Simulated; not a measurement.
CH6AlBS

Input file:

```
crystal:
  periodic: [false, false, false]
  atoms:
    - { symbol: C, position_ang: [-0.93267, 1.41629, -0.32347] }
    - { symbol: B, position_ang: [0.01081, 0.14902, -0.26352] }
    - { symbol: Al, position_ang: [0.38491, -1.36566, 1.11964] }
    - { symbol: S, position_ang: [1.10463, -0.14491, -1.63868] }
    - { symbol: H, position_ang: [-0.57645, 2.17412, 0.37779] }
    - { symbol: H, position_ang: [-0.98532, 1.88798, -1.30418] }
    - { symbol: H, position_ang: [-1.95055, 1.18482, -0.00803] }
    - { symbol: H, position_ang: [1.48934, -2.4081, 0.66231] }
    - { symbol: H, position_ang: [-0.24344, -1.63902, 2.52699] }
    - { symbol: H, position_ang: [1.69875, -1.25454, -1.14885] }
basis:
  gaussian: { orbitals: def2-SVP }
hamiltonian:
  xc: pbe
  dispersion: d4
relax:
  f_tol: 0.02
  max_steps: 50
output:
  orbitals: {}
```

Command:

```sh
dft run input.yaml --threads 2 --pin off --max-ram 3072MiB --backend cpu --events-out ev --progress --plain --runs-dir out
```

The fields are those of the relaxed geometry.

The calculation used RKS PBE-D4/def2-SVP.

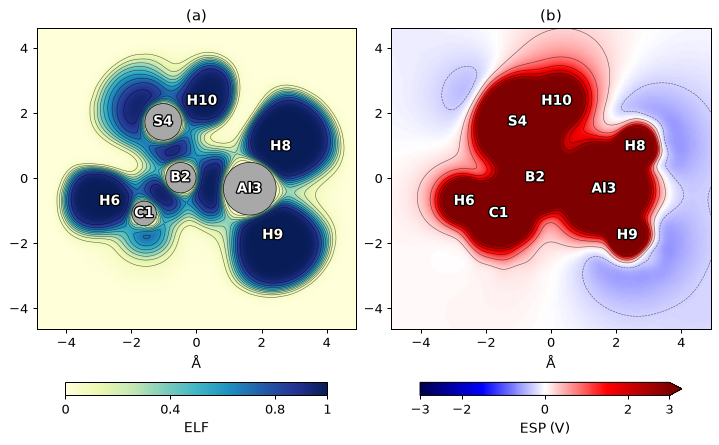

Figure 1. (a) ELF; (b) molecular electrostatic potential on the plane of atoms C1, B2 and Al3. Grey discs cover the atomic cores in the ELF map.

### What do the fields say about this system?

The section cuts through C, B, Al, S and H sites.
C–B (1.58 Å): the ELF peaks at about 0.95 between the atoms, as expected for localised, covalent bonding.
B–S (1.80 Å): the ELF peaks at about 0.95 between the atoms (localised, covalent bonding).
Al–B (2.14 Å): the ELF peaks at about 1 between the atoms (localised, covalent bonding).
C–H (1.11 Å): the ELF climbs to about 1 towards the hydrogen, as it does in any bond to H (an ordinary covalent bond to hydrogen).
S–H (1.37 Å): the ELF climbs to about 1 towards the hydrogen.
The ELF also peaks beside S4, away from the bonds: lone-pair regions.
In this plane, outside the dense part of the molecule, the potential is most negative (−0.6 V) near H9.

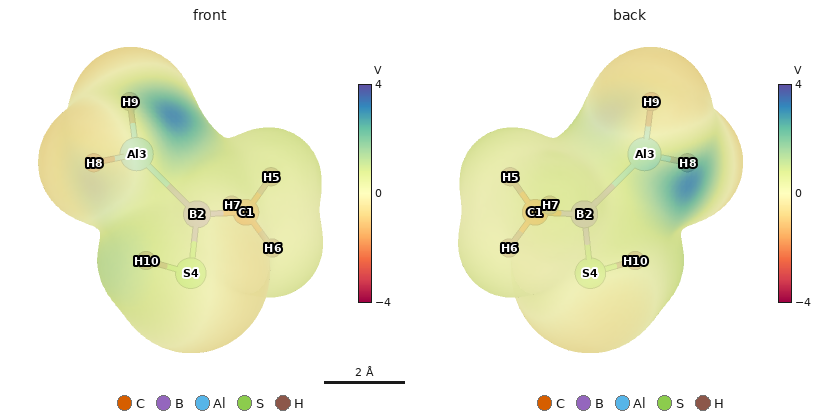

Figure 2. The electrostatic potential painted on the density surface at 0.002 e/bohr³, seen from the front and from behind; red is negative and blue positive.

### Which sites attract a positive test charge, and which a negative one?

A positive charge is drawn to the negative regions and a negative charge to the positive ones. The most negative region (about −0.6 V) lies over H8 and H9, the most positive (about +3.1 V) over Al3.

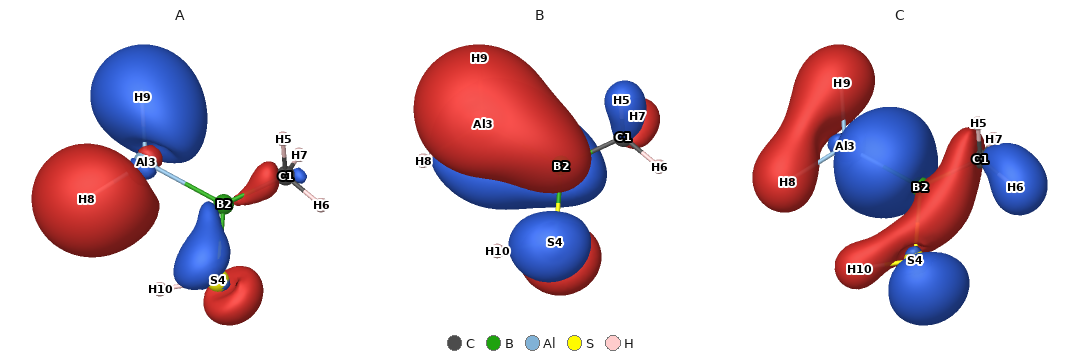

Figure 3. Three frontier orbitals at ±0.08 Å⁻³ᐟ² (red and blue are the two phases), in no order.

### Which picture is the HOMO−1, the HOMO and the LUMO?

A is the HOMO−1 (−6.90 eV). Its weight (Hirshfeld) is mainly on Al3 (about 35 %), H8 (about 30 %) and H9 (about 25 %). C is the HOMO (−5.89 eV). Its weight (Hirshfeld) is mainly on B2 (about 30 %), Al3 (about 25 %), S4 (about 15 %), H9 (about 10 %) and C1 (about 5 %). B is the LUMO (−3.03 eV). Its weight (Hirshfeld) is mainly on Al3 (about 50 %), B2 (about 25 %) and S4 (about 15 %).

### What is the HOMO–LUMO gap?

2.86 eV between the orbital energies.

The PBE-D4/def2-SVP relaxation behind this (10 atoms in its input) needed 21 s (wall time) on 2 threads of Arm Neoverse V1, with a peak memory of 0.15 GiB. The host was shared, so the time is rough. The program was a development build.
